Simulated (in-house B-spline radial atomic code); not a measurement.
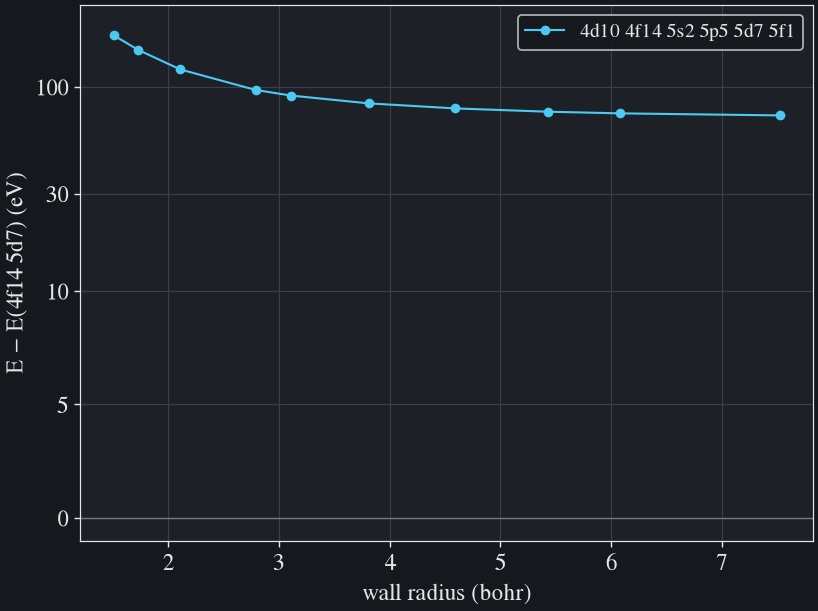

Ir²⁺ (Z = 77, 75 electrons) in the configuration [Xe] 4f14 5d7 (high spin). It is put inside a hard spherical wall of varying radius. The calculation used an in-house B-spline radial code at this level: scalar-relativistic (spin-free one-electron X2C) Hartree-Fock, spin-polarised, average of configuration, Fermi nucleus, hard spherical wall, basis-set limit. The plot shows the energy of another filling against the starting one at the same radius, on a scale that is linear within ±10 eV and logarithmic beyond.

Does confinement change the order of these fillings?

Answer. Against 4f14 5d7: 4d10 4f14 5s2 5p5 5d7 5f1 lies 72.4 eV above it at 7.52 bohr and never crosses it, ending at 178.6 eV at 1.51 bohr. At the tightest wall the lowest of the fillings run is 4f14 5d7; others weren't tried.

Cost: 20 timed runs behind this took 0.19 to 0.29 s of wall time each (median 0.24 s), on one thread (processor not recorded).
